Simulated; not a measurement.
# H on the O site in BaO: how the atoms around it move

H on the O site in BaO, a crystal with space group Fm3̄m: neutral, in a supercell of 64 atoms whose total spin moment was set to 1 μB. The atoms were relaxed with LDA.

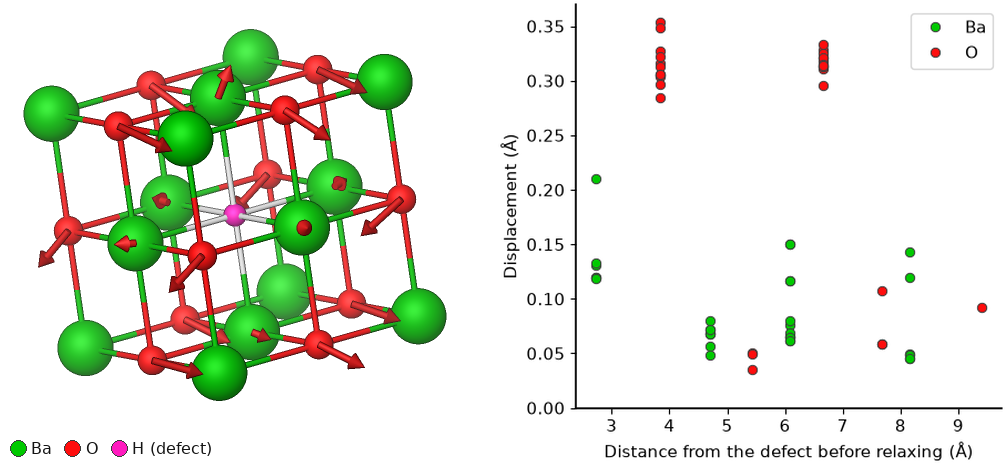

Left: the surroundings of the defect before relaxing, with arrows 4 times as long as the displacements. Right: how far each other atom moves.

The nearest neighbours of the H atom are six Ba. Their distance from it grows from 2.72 to 2.84 Å on average. They don't all do so alike: afterwards they lie between 2.79 and 2.89 Å away. The largest displacement of another atom is 0.35 Å; beyond 5.4 Å, half the shortest distance between a defect and its periodic image, no atom moves by more than 0.34 Å.

Measured cost: 6.9 min on 4 threads of Arm Neoverse V1, shared host (relaxation of atoms, LDA, spin-polarised, Ba32HO31, 64 atoms, k-mesh 1×1×1, cutoff 420 eV).
